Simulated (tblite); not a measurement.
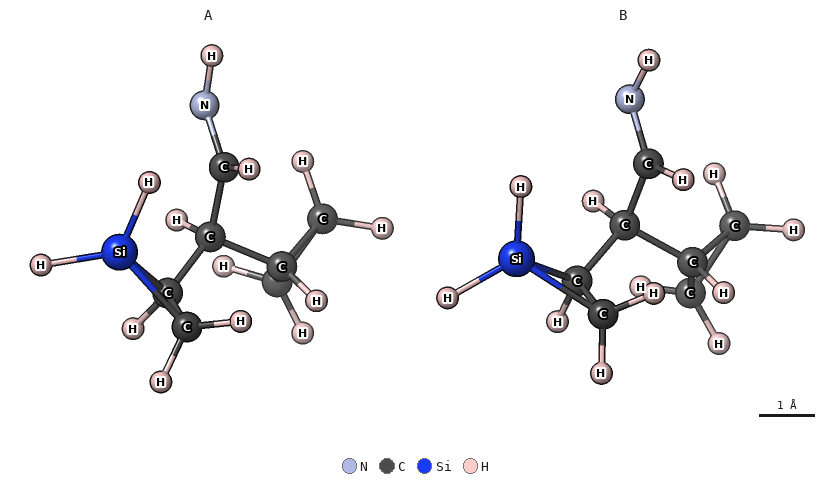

Two geometries of C7H13NSi, drawn at one scale. One is the start of a relaxation, the other its converged end. The picture is a ball-and-stick view, seen from a free direction.

Computed with GFN2-xTB geometry optimisation, gas phase in tblite 0.8.0. 

Which of the two is the end point?

Structure B is the relaxed one. The energy falls by 100.8 kJ/mol in 123 geometry steps. The atom that moves furthest after the best rigid fit is an H atom (0.80 Å). By element the largest moves are H 0.80 Å, N 0.39 Å, Si 0.36 Å, C 0.25 Å. Some distances before and after: C–Si 2.870 → 3.244 Å, C–C 1.468 → 1.537 Å, C–H 1.128 → 1.080 Å, C–C 1.482 → 1.521 Å. Among the angles between lasting bonds that change: C–C–Si 111.3° → 124.2°, Si–C–H 110.9° → 120.7°, C–N–H 125.1° → 115.8°. Cost: 1.7 s on 1 thread of Arm Neoverse N1, on a shared host.
